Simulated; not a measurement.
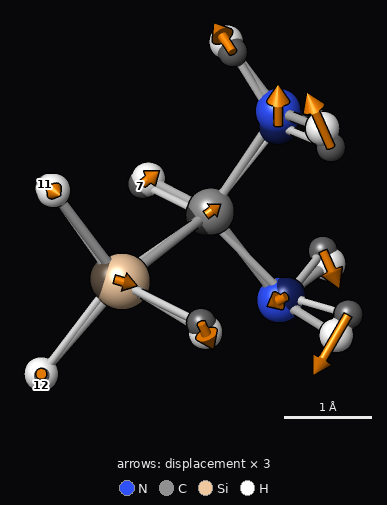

A relaxation of CH8N2Si. The starting structure is drawn faded, the final one solid; orange arrows show the displacements, 3 times their true length. The two geometries are superimposed by the best rigid fit.

The picture is a ball-and-stick view, seen from a free direction.

The run was meant to prepare an end point of a later path (hydrogen shift) calculation, from a guessed geometry; whether the relaxed structure still is that end point isn't judged here.

All numbers below come from RKS PBE0-D4/def2-SVP.

The input:
```yaml
crystal:
  periodic: [false, false, false]
  atoms:
    - { symbol: "N", position_ang: [-0.6309, 1.0274, 0.7626] }
    - { symbol: C, position_ang: [0.2986, 0.041, 0.4842] }
    - { symbol: "N", position_ang: [-0.3002, -1.1047, 1.1312] }
    - { symbol: Si, position_ang: [0.712, -0.238, -1.3505] }
    - { symbol: H, position_ang: [-1.5239, 0.8944, 0.1936] }
    - { symbol: H, position_ang: [-0.3232, 1.9902, 0.4326] }
    - { symbol: H, position_ang: [1.273, 0.3087, 0.9776] }
    - { symbol: H, position_ang: [-0.384, -0.8125, 2.1082] }
    - { symbol: H, position_ang: [-1.198, -1.2578, 0.8223] }
    - { symbol: H, position_ang: [-0.6282, -0.6181, -2.0139] }
    - { symbol: H, position_ang: [1.1071, 1.0152, -1.9517] }
    - { symbol: H, position_ang: [1.6748, -1.301, -1.5621] }
basis:
  gaussian: { orbitals: def2-SVP }
hamiltonian:
  xc: pbe0
  dispersion: d4
relax:
  f_tol: 0.02
  max_steps: 50
output:
  orbitals: {}
```

Command:
```bash
dft run input.yaml --threads 2 --pin off --max-ram 3072MiB --backend cpu --events-out ev --progress --plain --runs-dir out
```

Question: Describe the change and its energy.

Answer: H9 moves most after the best rigid fit: 0.28 Å. Largest moves by element: H 0.28 Å, N 0.18 Å, Si 0.10 Å, C 0.08 Å. Some distances before and after: N1–C2 1.384 → 1.463 Å, N3–H9 0.962 → 1.019 Å, Si4–H11 1.445 → 1.498 Å, N1–H5 1.067 → 1.020 Å. Among the angles between lasting bonds that change: N1–C2–N3 101.3° → 113.6°, C2–N3–H8 103.6° → 109.5°, H5–N1–H6 100.9° → 106.7°. The energy falls by 65.2 kJ/mol in 5 accepted moves (6 points after the start). The largest force component goes from 5.2 to 0.013 eV/Å. The line search rejected the trial step at point 3 of the run, counted from 0.

Timing: the PBE0-D4/def2-SVP relaxation behind this (12 atoms in its input) took 15 s of wall time on 2 threads of Arm Neoverse V2, with a peak memory of 0.2 GiB. The host was shared, so the time is rough. The program was a development build.
